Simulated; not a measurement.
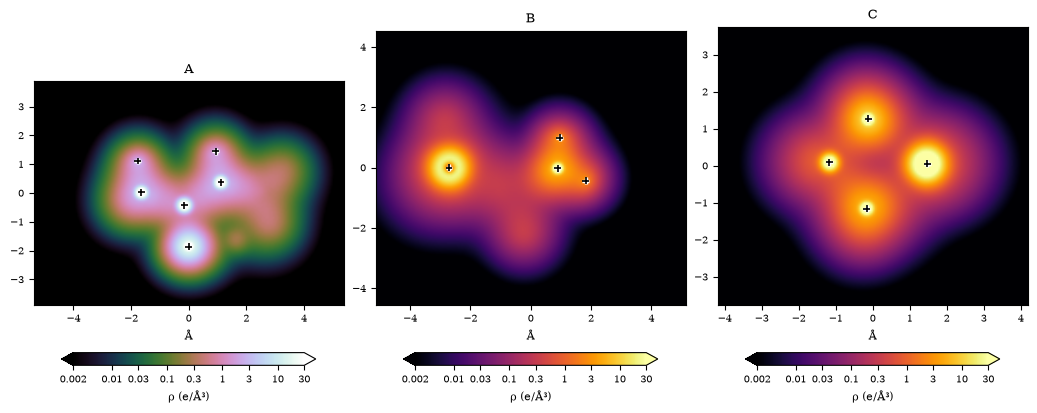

The total electron density of 3 systems, each on a plane through atoms (crosses mark nuclei in the plane).

Level of theory: isolated molecule in a Gaussian basis; Kohn-Sham density functional theory, functional PBE0.

System 1: BGaH7NO, the plane of atoms N3, B1 and O4. Geometry: B3LYP/6-31G*.

```xyz
11

B     0.2884    1.3118   -0.7359
Ga    1.1330   -0.6601    0.8023
N     0.9340   -0.0992   -1.1434
O     0.3894    1.2021    0.8287
H    -0.4853    1.2851    1.2348
H    -0.8752    1.3573   -1.0602
H     0.9810    2.2191   -1.1198
H     0.3108   -0.6896   -1.6901
H     1.8085   -0.0128   -1.6565
H    -0.0001   -1.6646    1.2381
H     2.6308   -0.6534    1.2704
```

System 2: C2H6B2FLi, the plane of atoms C2, B4 and F5. Geometry: B3LYP-D3(BJ)/def2-SVP.

```csv
atom,x (Å),y (Å),z (Å)
C,1.0981,0.0538,0.2914
C,2.5728,2.3288,0.9665
B,0.9504,-1.3022,-0.3020
B,2.3017,0.7946,0.8079
F,3.3934,-0.0169,1.2780
Li,2.2268,-1.3639,1.3994
H,0.2488,0.7231,0.0992
H,1.8031,-2.1915,-0.1078
H,0.0155,-1.6783,-0.9659
H,1.7142,2.9463,0.6661
H,2.8396,2.5783,2.0091
H,3.4410,2.6226,0.3496
```

System 3: H5InNSi (SMILES N[SiH2][InH]) (doublet), the plane of atoms H4, N2 and H5. Geometry: PBE0-D3(BJ)/def2-SVP; core potentials replace the inner electrons of In.

```yaml
atoms:
  - { symbol: In, position_ang: [-0.4171, 1.6807, 2.4265] }
  - { symbol: N, position_ang: [-1.7770, 3.1525, -0.5826] }
  - { symbol: Si, position_ang: [-1.8483, 1.6066, 0.2118] }
  - { symbol: H, position_ang: [-2.5006, 3.4155, -1.2440] }
  - { symbol: H, position_ang: [-0.8800, 3.5374, -0.8560] }
  - { symbol: H, position_ang: [-3.2906, 1.3766, 0.5387] }
  - { symbol: H, position_ang: [-1.4165, 0.4098, -0.6018] }
  - { symbol: H, position_ang: [1.0644, 2.6600, 2.4836] }
```

### Match each panel to its system.

Panel A is system 2, C2H6B2FLi: the plane holds C, B, F and H. B–F (1.44 Å): ρ at the midpoint is about 1.6 e/Å³. Panel B is system 3, H5InNSi: the plane holds In, N and H. N–H (1.01 Å): ρ at the midpoint is about 2.8 e/Å³. Panel C is system 1, BGaH7NO: the plane holds B, Ga, N and O. B–O (1.57 Å): ρ at the midpoint is about 1.3 e/Å³.

Time and hardware: 3 timed runs behind this (inputs of 8 to 12 atoms) took 8.1 to 9.9 s of wall time each, on 2 threads of Intel Xeon at 2.7 GHz. Launch command: `dft run input.yaml --threads 2 --pin off --max-ram 4350MiB --events-out events.jsonl --progress --plain --runs-dir runs`. The hosts were shared, and the program was a development build.
